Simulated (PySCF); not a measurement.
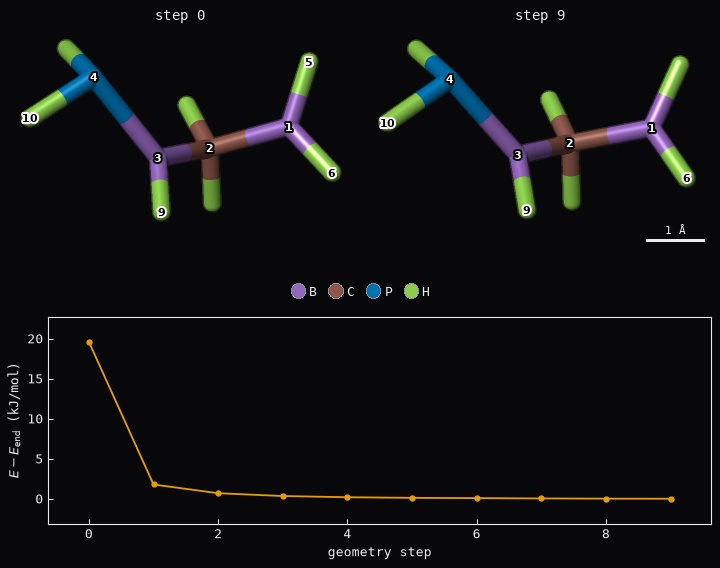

First and last geometry of a relaxation of CH7B2P, with the history of the run. Style: stick. Shown at a tilt.

The start comes from GFN2-xTB. Its atoms were then displaced at random by about 0.01 Å.

Theory: PBE0-D3(BJ)/def2-SVP geometry optimisation, gas phase (PySCF 2.14.0, density-fitted response routines). 

**What do the curves and the structures tell?**

It converged. Over 9 geometry steps the energy falls by 19.6 kJ/mol. The largest move after the best rigid fit is that of an H atom, 0.23 Å. Largest moves by element: H 0.23 Å, C 0.09 Å, P 0.08 Å, B 0.07 Å. Among the contacts that change: H–P 1.354 → 1.420 Å, B–H 1.146 → 1.211 Å, B–P 1.916 → 1.881 Å, C–H 1.073 → 1.108 Å. Bond angles that change, for instance: B–C–H 107.5° → 103.3°, B–P–H 100.1° → 103.9°, B–C–H 110.5° → 106.8°. Cost: 28 s on 1 thread of Arm Neoverse V1 (shared host).
